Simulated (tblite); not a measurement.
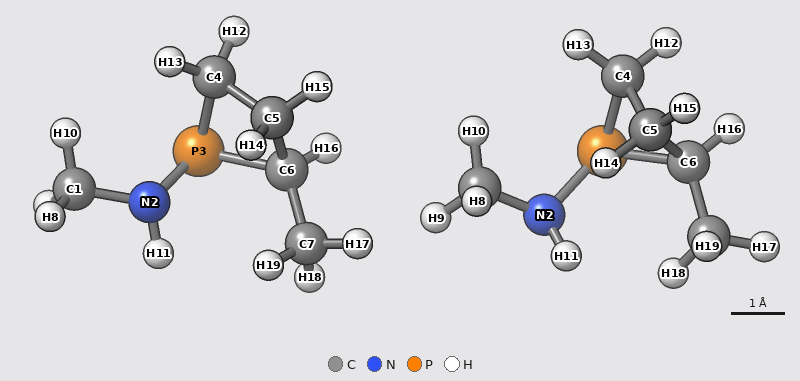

Two geometries of C5H12NP, drawn at one scale. One is the start of a relaxation, the other its converged end. A ball-and-stick model, seen face on.

Theory: GFN2-xTB geometry optimisation, gas phase (tblite 0.8.0). 

Question: Which one is relaxed?

Answer: The left one is the relaxed one. The energy falls by 35.7 kcal/mol in 142 geometry steps. The atom that moves furthest after the best rigid fit is H14 (1.01 Å). Largest moves by element: H 1.01 Å, N 0.60 Å, C 0.49 Å, P 0.10 Å. Among the contacts that change: C4–H12 1.119 → 1.090 Å, N2–P3 1.761 → 1.735 Å, P3–C4 1.857 → 1.881 Å, C1–H9 1.119 → 1.095 Å. Bond angles that change, for instance: N2–P3–C4 117.3° → 96.4°, N2–P3–C6 108.1° → 96.9°, C4–C5–C6 86.5° → 96.5°. Groups turn about C6–C7 by about 60°, C4–C5 by about 25°, P3–C4 by about 20°.

The GFN2-xTB geometry optimisation behind this (19 atoms in its input) took 1.5 s (wall time) on one thread of Arm Neoverse N1, with a peak memory of 0.18 GiB. The host was shared with other jobs, which can slow a run.
